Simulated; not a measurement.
# Molecular dynamics, with input and output: C2H9AlOSi (part 1 of 4)

The run: molecular dynamics of C2H9AlOSi. Method and program: UKS PBE0-D4/6-31G.

It belongs to a series of runs on one base structure; here: dynamics from the highest image of the converged band. Figures and captions count atoms from 1; the log counts them from 0 in places.

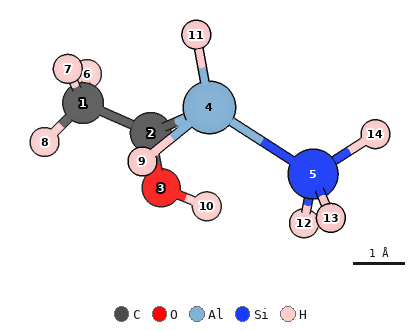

The starting structure (ball-and-stick view, seen at a tilt; atoms are numbered from 1 in the order of the input). Sticks mark near contacts.

## Input file
```yaml
crystal:
  periodic: [false, false, false]
  atoms:
    - { symbol: C, position_ang: [-2.189407, -0.3899, -0.915621] }
    - { symbol: C, position_ang: [-0.765288, -0.090069, -0.598642] }
    - { symbol: O, position_ang: [-0.001451, -0.192625, -1.703147] }
    - { symbol: Al, position_ang: [-0.028449, 0.069067, 1.239121] }
    - { symbol: Si, position_ang: [2.346735, 0.624503, 1.002778] }
    - { symbol: H, position_ang: [-2.617398, 0.503911, -1.390066] }
    - { symbol: H, position_ang: [-2.758714, -0.602808, -0.009969] }
    - { symbol: H, position_ang: [-2.285187, -1.218962, -1.62402] }
    - { symbol: H, position_ang: [-0.30562, -1.490883, 0.562423] }
    - { symbol: H, position_ang: [0.92897, 0.075421, -1.547023] }
    - { symbol: H, position_ang: [-1.075717, 0.413572, 2.401039] }
    - { symbol: H, position_ang: [2.699001, 0.5704, -0.48194] }
    - { symbol: H, position_ang: [3.316662, -0.321676, 1.661593] }
    - { symbol: H, position_ang: [2.722861, 2.020746, 1.432173] }
magnetization:
  spin_polarized: true
basis:
  gaussian: { orbitals: "6-31G" }
hamiltonian:
  xc: pbe0
  dispersion: d4
md:
  timestep: 0.5
  n_steps: 200
  ensemble: nve
  temperature: 100.0
  initial_velocities: maxwell_boltzmann
  seed: 4459
```

Run as:
```bash
dft run input.yaml --threads 2 --pin off --max-ram 3072MiB --backend cpu --events-out ev --progress --plain --runs-dir out
```

## The program's output
```
Engine: dft, x86_64-unknown-linux-gnu
Functional definition: PBE0
  parameter a = 0.25
  parameter kappa = 0.804
  parameter beta = 0.06672455060314922
  exchange = (1 - a)*pbe_x(kappa = kappa, mu = beta*pi^2/3) + a*exact_x
  correlation = pbe_c(beta = beta)
968 factors; integrals over basis functions are off by at most 1.7e-4 eV
mean field evaluation 1: about -18722.1707 eV, gradient 2.8e1 eV
mean field evaluation 2: about -18720.3856 eV, gradient 3.5e1 eV
mean field evaluation 4: about -18725.5533 eV, gradient 1.2e0 eV
mean field evaluation 8: about -18725.6033 eV, gradient 2.8e-2 eV
mean field -18725.60334950 eV, -688.1532304243 hartree, gradient 3.1e-5 eV, S^2 0.000000; 0 other end points of the search recorded, 0 dependent functions left out
the calculation of the forces begins
reference -18725.60338276 eV, -688.1532316465 hartree; 28, 28 occupied and 43, 43 virtual orbitals, 968 factors
md step     0: t =     0.00 fs  T =   100.0 K  F+E_penalty+E_count = -18725.85359350 eV  E_kin = 0.155112 eV  conserved = -18725.69848151 eV  (29 SCF iters)
these checks for a lower state are left out or cut short: starts, cluster_reference, orbital_swaps, neighbouring_geometries, increment
968 factors; integrals over basis functions are off by at most 1.8e-4 eV
mean field evaluation 16: about -18725.5569 eV, gradient 4.3e-1 eV
mean field -18725.60045812 eV, -688.1531241682 hartree, gradient 1.1e-5 eV, S^2 0.000000; 0 other end points of the search recorded, 0 dependent functions left out
the calculation of the forces begins
reference -18725.60049140 eV, -688.1531253910 hartree; 28, 28 occupied and 43, 43 virtual orbitals, 968 factors
md step     1: t =     0.50 fs  T =    98.1 K  F+E_penalty+E_count = -18725.85061274 eV  E_kin = 0.152178 eV  conserved = -18725.69843523 eV  (29 SCF iters)
[... from here on the SCF iterations and repeated set-up lines of each step are left out, up to the last step ...]
md step     2: t =     1.00 fs  T =    92.9 K  F+E_penalty+E_count = -18725.84242396 eV  E_kin = 0.144120 eV  conserved = -18725.69830383 eV  (29 SCF iters)
md step     3: t =     1.50 fs  T =    85.7 K  F+E_penalty+E_count = -18725.83108471 eV  E_kin = 0.132951 eV  conserved = -18725.69813358 eV  (29 SCF iters)
md step     4: t =     2.00 fs  T =    78.2 K  F+E_penalty+E_count = -18725.81924387 eV  E_kin = 0.121254 eV  conserved = -18725.69798980 eV  (29 SCF iters)
md step     5: t =     2.50 fs  T =    71.7 K  F+E_penalty+E_count = -18725.80914231 eV  E_kin = 0.111220 eV  conserved = -18725.69792273 eV  (27 SCF iters)
md step     6: t =     3.00 fs  T =    67.0 K  F+E_penalty+E_count = -18725.80184606 eV  E_kin = 0.103906 eV  conserved = -18725.69794006 eV  (26 SCF iters)
md step     7: t =     3.50 fs  T =    63.9 K  F+E_penalty+E_count = -18725.79711992 eV  E_kin = 0.099113 eV  conserved = -18725.69800705 eV  (27 SCF iters)
md step     8: t =     4.00 fs  T =    61.8 K  F+E_penalty+E_count = -18725.79394555 eV  E_kin = 0.095873 eV  conserved = -18725.69807248 eV  (28 SCF iters)
md step     9: t =     4.50 fs  T =    60.1 K  F+E_penalty+E_count = -18725.79130026 eV  E_kin = 0.093201 eV  conserved = -18725.69809940 eV  (28 SCF iters)
md step    10: t =     5.00 fs  T =    58.4 K  F+E_penalty+E_count = -18725.78873636 eV  E_kin = 0.090657 eV  conserved = -18725.69807960 eV  (28 SCF iters)
md step    11: t =     5.50 fs  T =    57.1 K  F+E_penalty+E_count = -18725.78652630 eV  E_kin = 0.088496 eV  conserved = -18725.69803001 eV  (28 SCF iters)
md step    12: t =     6.00 fs  T =    56.4 K  F+E_penalty+E_count = -18725.78541664 eV  E_kin = 0.087438 eV  conserved = -18725.69797897 eV  (28 SCF iters)
md step    13: t =     6.50 fs  T =    56.9 K  F+E_penalty+E_count = -18725.78618853 eV  E_kin = 0.088235 eV  conserved = -18725.69795401 eV  (27 SCF iters)
md step    14: t =     7.00 fs  T =    58.8 K  F+E_penalty+E_count = -18725.78922499 eV  E_kin = 0.091252 eV  conserved = -18725.69797264 eV  (26 SCF iters)
md step    15: t =     7.50 fs  T =    62.0 K  F+E_penalty+E_count = -18725.79423072 eV  E_kin = 0.096193 eV  conserved = -18725.69803805 eV  (26 SCF iters)
md step    16: t =     8.00 fs  T =    65.8 K  F+E_penalty+E_count = -18725.80018304 eV  E_kin = 0.102046 eV  conserved = -18725.69813708 eV  (26 SCF iters)
md step    17: t =     8.50 fs  T =    69.2 K  F+E_penalty+E_count = -18725.80554451 eV  E_kin = 0.107303 eV  conserved = -18725.69824154 eV  (27 SCF iters)
md step    18: t =     9.00 fs  T =    71.2 K  F+E_penalty+E_count = -18725.80871259 eV  E_kin = 0.110398 eV  conserved = -18725.69831435 eV  (28 SCF iters)
md step    19: t =     9.50 fs  T =    71.1 K  F+E_penalty+E_count = -18725.80860116 eV  E_kin = 0.110279 eV  conserved = -18725.69832199 eV  (27 SCF iters)
md step    20: t =    10.00 fs  T =    68.9 K  F+E_penalty+E_count = -18725.80514883 eV  E_kin = 0.106897 eV  conserved = -18725.69825223 eV  (29 SCF iters)
md step    21: t =    10.50 fs  T =    65.3 K  F+E_penalty+E_count = -18725.79948674 eV  E_kin = 0.101359 eV  conserved = -18725.69812732 eV  (28 SCF iters)
md step    22: t =    11.00 fs  T =    61.6 K  F+E_penalty+E_count = -18725.79357817 eV  E_kin = 0.095578 eV  conserved = -18725.69799973 eV  (27 SCF iters)
md step    23: t =    11.50 fs  T =    59.0 K  F+E_penalty+E_count = -18725.78940920 eV  E_kin = 0.091483 eV  conserved = -18725.69792597 eV  (26 SCF iters)
md step    24: t =    12.00 fs  T =    58.1 K  F+E_penalty+E_count = -18725.78813026 eV  E_kin = 0.090197 eV  conserved = -18725.69793316 eV  (27 SCF iters)
md step    25: t =    12.50 fs  T =    59.1 K  F+E_penalty+E_count = -18725.78964297 eV  E_kin = 0.091638 eV  conserved = -18725.69800453 eV  (27 SCF iters)
md step    26: t =    13.00 fs  T =    61.1 K  F+E_penalty+E_count = -18725.79284625 eV  E_kin = 0.094751 eV  conserved = -18725.69809508 eV  (26 SCF iters)
md step    27: t =    13.50 fs  T =    63.3 K  F+E_penalty+E_count = -18725.79631496 eV  E_kin = 0.098153 eV  conserved = -18725.69816233 eV  (26 SCF iters)
md step    28: t =    14.00 fs  T =    65.0 K  F+E_penalty+E_count = -18725.79895975 eV  E_kin = 0.100773 eV  conserved = -18725.69818650 eV  (28 SCF iters)
md step    29: t =    14.50 fs  T =    65.9 K  F+E_penalty+E_count = -18725.80034930 eV  E_kin = 0.102177 eV  conserved = -18725.69817222 eV  (28 SCF iters)
md step    30: t =    15.00 fs  T =    66.1 K  F+E_penalty+E_count = -18725.80065737 eV  E_kin = 0.102520 eV  conserved = -18725.69813777 eV  (28 SCF iters)
md step    31: t =    15.50 fs  T =    65.9 K  F+E_penalty+E_count = -18725.80038850 eV  E_kin = 0.102286 eV  conserved = -18725.69810300 eV  (28 SCF iters)
md step    32: t =    16.00 fs  T =    65.7 K  F+E_penalty+E_count = -18725.80006323 eV  E_kin = 0.101980 eV  conserved = -18725.69808305 eV  (29 SCF iters)
md step    33: t =    16.50 fs  T =    65.7 K  F+E_penalty+E_count = -18725.79997653 eV  E_kin = 0.101892 eV  conserved = -18725.69808468 eV  (28 SCF iters)
md step    34: t =    17.00 fs  T =    65.7 K  F+E_penalty+E_count = -18725.80008641 eV  E_kin = 0.101981 eV  conserved = -18725.69810582 eV  (29 SCF iters)
md step    35: t =    17.50 fs  T =    65.7 K  F+E_penalty+E_count = -18725.80005356 eV  E_kin = 0.101919 eV  conserved = -18725.69813454 eV  (29 SCF iters)
md step    36: t =    18.00 fs  T =    65.3 K  F+E_penalty+E_count = -18725.79943880 eV  E_kin = 0.101288 eV  conserved = -18725.69815065 eV  (29 SCF iters)
md step    37: t =    18.50 fs  T =    64.4 K  F+E_penalty+E_count = -18725.79802225 eV  E_kin = 0.099889 eV  conserved = -18725.69813303 eV  (28 SCF iters)
md step    38: t =    19.00 fs  T =    63.2 K  F+E_penalty+E_count = -18725.79612546 eV  E_kin = 0.098054 eV  conserved = -18725.69807180 eV  (27 SCF iters)
md step    39: t =    19.50 fs  T =    62.4 K  F+E_penalty+E_count = -18725.79474154 eV  E_kin = 0.096760 eV  conserved = -18725.69798184 eV  (30 SCF iters)
md step    40: t =    20.00 fs  T =    62.8 K  F+E_penalty+E_count = -18725.79528376 eV  E_kin = 0.097380 eV  conserved = -18725.69790392 eV  (28 SCF iters)
md step    41: t =    20.50 fs  T =    65.2 K  F+E_penalty+E_count = -18725.79895179 eV  E_kin = 0.101066 eV  conserved = -18725.69788569 eV  (30 SCF iters)
md step    42: t =    21.00 fs  T =    69.7 K  F+E_penalty+E_count = -18725.80601173 eV  E_kin = 0.108062 eV  conserved = -18725.69794998 eV  (28 SCF iters)
md step    43: t =    21.50 fs  T =    75.7 K  F+E_penalty+E_count = -18725.81545835 eV  E_kin = 0.117383 eV  conserved = -18725.69807571 eV  (29 SCF iters)
md step    44: t =    22.00 fs  T =    82.0 K  F+E_penalty+E_count = -18725.82534063 eV  E_kin = 0.127132 eV  conserved = -18725.69820831 eV  (28 SCF iters)
md step    45: t =    22.50 fs  T =    87.2 K  F+E_penalty+E_count = -18725.83359168 eV  E_kin = 0.135299 eV  conserved = -18725.69829257 eV  (30 SCF iters)
md step    46: t =    23.00 fs  T =    90.6 K  F+E_penalty+E_count = -18725.83887815 eV  E_kin = 0.140577 eV  conserved = -18725.69830152 eV  (28 SCF iters)
md step    47: t =    23.50 fs  T =    92.1 K  F+E_penalty+E_count = -18725.84103282 eV  E_kin = 0.142790 eV  conserved = -18725.69824295 eV  (28 SCF iters)
md step    48: t =    24.00 fs  T =    92.1 K  F+E_penalty+E_count = -18725.84095045 eV  E_kin = 0.142802 eV  conserved = -18725.69814843 eV  (28 SCF iters)
md step    49: t =    24.50 fs  T =    91.6 K  F+E_penalty+E_count = -18725.84011041 eV  E_kin = 0.142056 eV  conserved = -18725.69805444 eV  (27 SCF iters)
md step    50: t =    25.00 fs  T =    91.6 K  F+E_penalty+E_count = -18725.84000062 eV  E_kin = 0.142012 eV  conserved = -18725.69798901 eV  (28 SCF iters)
md step    51: t =    25.50 fs  T =    92.6 K  F+E_penalty+E_count = -18725.84166189 eV  E_kin = 0.143695 eV  conserved = -18725.69796683 eV  (27 SCF iters)
md step    52: t =    26.00 fs  T =    95.1 K  F+E_penalty+E_count = -18725.84545977 eV  E_kin = 0.147474 eV  conserved = -18725.69798545 eV  (27 SCF iters)
md step    53: t =    26.50 fs  T =    98.7 K  F+E_penalty+E_count = -18725.85111912 eV  E_kin = 0.153091 eV  conserved = -18725.69802820 eV  (27 SCF iters)
md step    54: t =    27.00 fs  T =   103.1 K  F+E_penalty+E_count = -18725.85799206 eV  E_kin = 0.159924 eV  conserved = -18725.69806801 eV  (28 SCF iters)
md step    55: t =    27.50 fs  T =   107.9 K  F+E_penalty+E_count = -18725.86549287 eV  E_kin = 0.167418 eV  conserved = -18725.69807485 eV  (28 SCF iters)
md step    56: t =    28.00 fs  T =   113.2 K  F+E_penalty+E_count = -18725.87356717 eV  E_kin = 0.175538 eV  conserved = -18725.69802893 eV  (27 SCF iters)
md step    57: t =    28.50 fs  T =   119.3 K  F+E_penalty+E_count = -18725.88298203 eV  E_kin = 0.185045 eV  conserved = -18725.69793700 eV  (27 SCF iters)
md step    58: t =    29.00 fs  T =   127.2 K  F+E_penalty+E_count = -18725.89520235 eV  E_kin = 0.197365 eV  conserved = -18725.69783769 eV  (27 SCF iters)
md step    59: t =    29.50 fs  T =   138.0 K  F+E_penalty+E_count = -18725.91177981 eV  E_kin = 0.213992 eV  conserved = -18725.69778782 eV  (27 SCF iters)
md step    60: t =    30.00 fs  T =   151.9 K  F+E_penalty+E_count = -18725.93349160 eV  E_kin = 0.235664 eV  conserved = -18725.69782807 eV  (28 SCF iters)
md step    61: t =    30.50 fs  T =   168.8 K  F+E_penalty+E_count = -18725.95973617 eV  E_kin = 0.261781 eV  conserved = -18725.69795539 eV  (29 SCF iters)
md step    62: t =    31.00 fs  T =   187.3 K  F+E_penalty+E_count = -18725.98859310 eV  E_kin = 0.290467 eV  conserved = -18725.69812607 eV  (32 SCF iters)
md step    63: t =    31.50 fs  T =   205.8 K  F+E_penalty+E_count = -18726.01751158 eV  E_kin = 0.319230 eV  conserved = -18725.69828157 eV  (29 SCF iters)
md step    64: t =    32.00 fs  T =   223.0 K  F+E_penalty+E_count = -18726.04424610 eV  E_kin = 0.345884 eV  conserved = -18725.69836195 eV  (32 SCF iters)
md step    65: t =    32.50 fs  T =   238.1 K  F+E_penalty+E_count = -18726.06770794 eV  E_kin = 0.369364 eV  conserved = -18725.69834402 eV  (32 SCF iters)
md step    66: t =    33.00 fs  T =   251.3 K  F+E_penalty+E_count = -18726.08818041 eV  E_kin = 0.389871 eV  conserved = -18725.69830925 eV  (32 SCF iters)
md step    67: t =    33.50 fs  T =   263.1 K  F+E_penalty+E_count = -18726.10639875 eV  E_kin = 0.408067 eV  conserved = -18725.69833213 eV  (31 SCF iters)
md step    68: t =    34.00 fs  T =   273.4 K  F+E_penalty+E_count = -18726.12255522 eV  E_kin = 0.424134 eV  conserved = -18725.69842073 eV  (31 SCF iters)
md step    69: t =    34.50 fs  T =   282.0 K  F+E_penalty+E_count = -18726.13601202 eV  E_kin = 0.437453 eV  conserved = -18725.69855893 eV  (30 SCF iters)
md step    70: t =    35.00 fs  T =   288.0 K  F+E_penalty+E_count = -18726.14548190 eV  E_kin = 0.446779 eV  conserved = -18725.69870295 eV  (30 SCF iters)
md step    71: t =    35.50 fs  T =   290.7 K  F+E_penalty+E_count = -18726.14968116 eV  E_kin = 0.450908 eV  conserved = -18725.69877312 eV  (31 SCF iters)
md step    72: t =    36.00 fs  T =   290.0 K  F+E_penalty+E_count = -18726.14848009 eV  E_kin = 0.449799 eV  conserved = -18725.69868098 eV  (31 SCF iters)
md step    73: t =    36.50 fs  T =   287.4 K  F+E_penalty+E_count = -18726.14412677 eV  E_kin = 0.445738 eV  conserved = -18725.69838911 eV  (31 SCF iters)
md step    74: t =    37.00 fs  T =   286.0 K  F+E_penalty+E_count = -18726.14166968 eV  E_kin = 0.443695 eV  conserved = -18725.69797516 eV  (30 SCF iters)
md step    75: t =    37.50 fs  T =   290.2 K  F+E_penalty+E_count = -18726.14771418 eV  E_kin = 0.450083 eV  conserved = -18725.69763121 eV  (32 SCF iters)
md step    76: t =    38.00 fs  T =   303.0 K  F+E_penalty+E_count = -18726.16755975 eV  E_kin = 0.469992 eV  conserved = -18725.69756797 eV  (32 SCF iters)
md step    77: t =    38.50 fs  T =   325.1 K  F+E_penalty+E_count = -18726.20214744 eV  E_kin = 0.504279 eV  conserved = -18725.69786871 eV  (28 SCF iters)
md step    78: t =    39.00 fs  T =   353.6 K  F+E_penalty+E_count = -18726.24686789 eV  E_kin = 0.548444 eV  conserved = -18725.69842387 eV  (30 SCF iters, 3 dispersion substeps)
md step    79: t =    39.50 fs  T =   383.1 K  F+E_penalty+E_count = -18726.29316710 eV  E_kin = 0.594164 eV  conserved = -18725.69900299 eV  (31 SCF iters, 3 dispersion substeps)
md step    80: t =    40.00 fs  T =   407.8 K  F+E_penalty+E_count = -18726.33196058 eV  E_kin = 0.632568 eV  conserved = -18725.69939282 eV  (31 SCF iters, 3 dispersion substeps)
md step    81: t =    40.50 fs  T =   423.8 K  F+E_penalty+E_count = -18726.35688191 eV  E_kin = 0.657389 eV  conserved = -18725.69949330 eV  (32 SCF iters, 3 dispersion substeps)
md step    82: t =    41.00 fs  T =   429.8 K  F+E_penalty+E_count = -18726.36593098 eV  E_kin = 0.666607 eV  conserved = -18725.69932430 eV  (29 SCF iters, 3 dispersion substeps)
md step    83: t =    41.50 fs  T =   427.0 K  F+E_penalty+E_count = -18726.36130612 eV  E_kin = 0.662326 eV  conserved = -18725.69898029 eV  (31 SCF iters, 3 dispersion substeps)
md step    84: t =    42.00 fs  T =   418.7 K  F+E_penalty+E_count = -18726.34804421 eV  E_kin = 0.649470 eV  conserved = -18725.69857405 eV  (31 SCF iters, 3 dispersion substeps)
md step    85: t =    42.50 fs  T =   408.8 K  F+E_penalty+E_count = -18726.33229508 eV  E_kin = 0.634095 eV  conserved = -18725.69820015 eV  (27 SCF iters, 3 dispersion substeps)
md step    86: t =    43.00 fs  T =   400.9 K  F+E_penalty+E_count = -18726.31982328 eV  E_kin = 0.621905 eV  conserved = -18725.69791869 eV  (26 SCF iters, 3 dispersion substeps)
md step    87: t =    43.50 fs  T =   397.9 K  F+E_penalty+E_count = -18726.31501488 eV  E_kin = 0.617259 eV  conserved = -18725.69775583 eV  (26 SCF iters, 3 dispersion substeps)
md step    88: t =    44.00 fs  T =   401.5 K  F+E_penalty+E_count = -18726.32041831 eV  E_kin = 0.622706 eV  conserved = -18725.69771204 eV  (26 SCF iters, 3 dispersion substeps)
md step    89: t =    44.50 fs  T =   411.9 K  F+E_penalty+E_count = -18726.33671880 eV  E_kin = 0.638949 eV  conserved = -18725.69777019 eV  (28 SCF iters, 3 dispersion substeps)
md step    90: t =    45.00 fs  T =   428.8 K  F+E_penalty+E_count = -18726.36300939 eV  E_kin = 0.665106 eV  conserved = -18725.69790376 eV  (27 SCF iters, 3 dispersion substeps)
md step    91: t =    45.50 fs  T =   450.7 K  F+E_penalty+E_count = -18726.39721129 eV  E_kin = 0.699123 eV  conserved = -18725.69808858 eV  (31 SCF iters, 3 dispersion substeps)
md step    92: t =    46.00 fs  T =   475.9 K  F+E_penalty+E_count = -18726.43646671 eV  E_kin = 0.738152 eV  conserved = -18725.69831492 eV  (32 SCF iters, 3 dispersion substeps)
md step    93: t =    46.50 fs  T =   502.0 K  F+E_penalty+E_count = -18726.47731254 eV  E_kin = 0.778716 eV  conserved = -18725.69859700 eV  (30 SCF iters, 3 dispersion substeps)
md step    94: t =    47.00 fs  T =   526.4 K  F+E_penalty+E_count = -18726.51551911 eV  E_kin = 0.816556 eV  conserved = -18725.69896357 eV  (30 SCF iters, 3 dispersion substeps)
md step    95: t =    47.50 fs  T =   545.6 K  F+E_penalty+E_count = -18726.54577128 eV  E_kin = 0.846359 eV  conserved = -18725.69941276 eV  (30 SCF iters, 3 dispersion substeps)
md step    96: t =    48.00 fs  T =   555.7 K  F+E_penalty+E_count = -18726.56184919 eV  E_kin = 0.862000 eV  conserved = -18725.69984886 eV  (31 SCF iters, 3 dispersion substeps)
md step    97: t =    48.50 fs  T =   553.3 K  F+E_penalty+E_count = -18726.55821528 eV  E_kin = 0.858166 eV  conserved = -18725.70004935 eV  (31 SCF iters, 3 dispersion substeps)
md step    98: t =    49.00 fs  T =   537.4 K  F+E_penalty+E_count = -18726.53334797 eV  E_kin = 0.833600 eV  conserved = -18725.69974825 eV  (31 SCF iters, 3 dispersion substeps)
md step    99: t =    49.50 fs  T =   512.3 K  F+E_penalty+E_count = -18726.49343670 eV  E_kin = 0.794573 eV  conserved = -18725.69886360 eV  (31 SCF iters, 3 dispersion substeps)
md step   100: t =    50.00 fs  T =   487.0 K  F+E_penalty+E_count = -18726.45310993 eV  E_kin = 0.755387 eV  conserved = -18725.69772294 eV  (32 SCF iters, 3 dispersion substeps)
md step   101: t =    50.50 fs  T =   472.7 K  F+E_penalty+E_count = -18726.43018962 eV  E_kin = 0.733206 eV  conserved = -18725.69698347 eV  (26 SCF iters, 3 dispersion substeps)
md step   102: t =    51.00 fs  T =   476.3 K  F+E_penalty+E_count = -18726.43597914 eV  E_kin = 0.738840 eV  conserved = -18725.69713867 eV  (31 SCF iters, 3 dispersion substeps)
md step   103: t =    51.50 fs  T =   496.5 K  F+E_penalty+E_count = -18726.46814388 eV  E_kin = 0.770074 eV  conserved = -18725.69806968 eV  (27 SCF iters, 3 dispersion substeps)
md step   104: t =    52.00 fs  T =   524.3 K  F+E_penalty+E_count = -18726.51237174 eV  E_kin = 0.813189 eV  conserved = -18725.69918310 eV  (31 SCF iters, 3 dispersion substeps)
md step   105: t =    52.50 fs  T =   548.7 K  F+E_penalty+E_count = -18726.55099030 eV  E_kin = 0.851053 eV  conserved = -18725.69993700 eV  (32 SCF iters, 3 dispersion substeps)
md step   106: t =    53.00 fs  T =   561.6 K  F+E_penalty+E_count = -18726.57119780 eV  E_kin = 0.871041 eV  conserved = -18725.70015668 eV  (33 SCF iters, 3 dispersion substeps)
md step   107: t =    53.50 fs  T =   559.7 K  F+E_penalty+E_count = -18726.56816385 eV  E_kin = 0.868203 eV  conserved = -18725.69996081 eV  (33 SCF iters, 3 dispersion substeps)
```

The PBE0-D4/6-31G dynamics run behind this (14 atoms in its input) took 9.3 min on 2 threads of AMD EPYC 7R13 (Zen 3), with a peak memory of 0.28 GiB. The host was shared, and the program was a development build.
